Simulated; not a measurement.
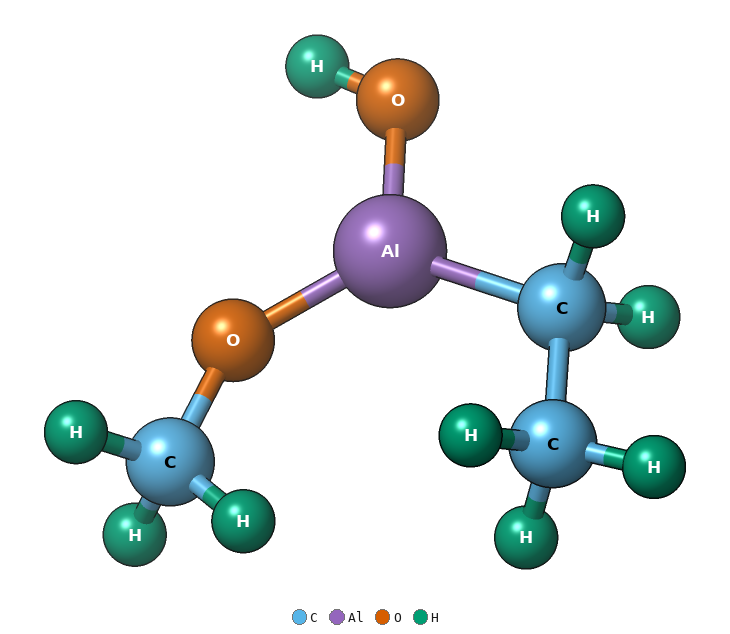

The geometry was computed by an optimisation with PBE0-D4/def2-TZVP. Level of theory: RKS B3LYP-D4/def2-TZVPP.

**What is the dipole moment?**

1.25 D.

**Give the vertical ionisation energy at this level.**

9.51 eV.

**What is the HOMO–LUMO gap?**

7.09 eV.

**What is the dispersion correction?**

−42.5 kJ/mol.

Of two timed runs behind this, the shorter needed 8.5 s of wall time and the longer 11 s, on one NVIDIA H100 GPU, with 2 threads of AMD EPYC 7R13. Shared hosts and GPUs; development build.
